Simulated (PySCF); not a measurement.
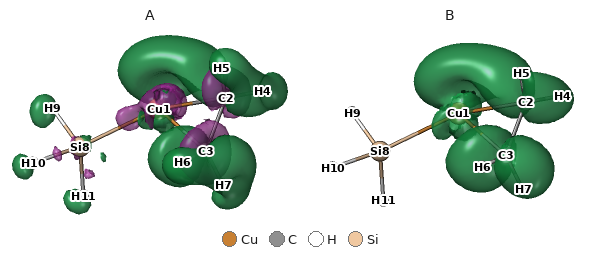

*Cu(C2H4)(SiH3) (C₂H₇CuSi). The Fukui function f⁺ from two separate SCF calculations and the density of the LUMO, at ±0.02 e/Å³ (green positive, purple negative).*

Method: PBE0/def2-SVP; geometry: GFN2-xTB; program: PySCF. This is a single-reference result, which may miss multireference character in this system. No frequency check shows the geometry to be a minimum. GFN2-xTB bond lengths at metals and heavier atoms can be off by up to 0.1 Å and shapes distorted, which carries into these values.

Geometry (Å), atoms numbered from 1:

```
Cu1      0.2198    0.3449   -0.0006
C2       2.1716    0.2240    0.0014
C3       1.5964   -1.0436   -0.0003
H4       2.6217    0.6008   -0.9176
H5       2.6185    0.5999    0.9225
H6       1.4890   -1.6117    0.9075
H7       1.4916   -1.6112   -0.9099
Si8     -2.0655   -0.1645    0.0004
H9      -2.9236    1.0497   -0.0744
H10     -2.6901   -0.8404    1.1637
H11     -2.6723   -0.9681   -1.0880
```

**Which panel is which, and how good is the frozen-orbital picture?**

A is f⁺ (it has negative regions), B the LUMO density. The LUMO lies on Cu1 (38 %), C3 (26 %) and C2 (18 %); f⁺ (Hirshfeld-condensed) is largest on Cu1 (0.30); the vertical electron affinity is 0.36 eV (the stability of the anion's solution wasn't checked; the anion's highest orbital has positive energy, so this value and f⁺ depend on the basis). Relaxation shifts 27 % of the electron between atoms. The orbital energy is −2.22 eV.

The PySCF run behind this (11 atoms in its input) took 4 min (wall time) on one thread of Arm Neoverse V2. The host was shared with other jobs, which can slow a run.
